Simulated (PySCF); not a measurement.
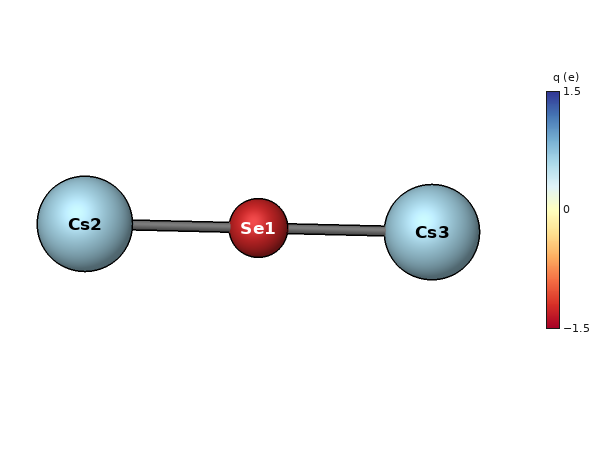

Atoms are coloured by their Mulliken charges. The computed structure is the end point of a wB97X/def2-TZVP with core potentials optimisation. Method: RKS-based ωB97X, Se def2-TZVP, Cs def2-TZVP with ECP46; scalar-relativistic core potentials; density fitting (PySCF 2.14.0).

List the Mulliken charges.

```csv
atom,value (e)
Se1,−1.26
Cs2,0.63
Cs3,0.63
```

Mulliken values depend strongly on the basis set and can even reverse the polarity of a bond.

The PySCF run behind this (3 atoms in its input) took 97 s (wall time) on 4 threads of Intel Xeon at 2.5 GHz (Skylake/Cascade Lake). The host was shared with other jobs, which can slow a run.
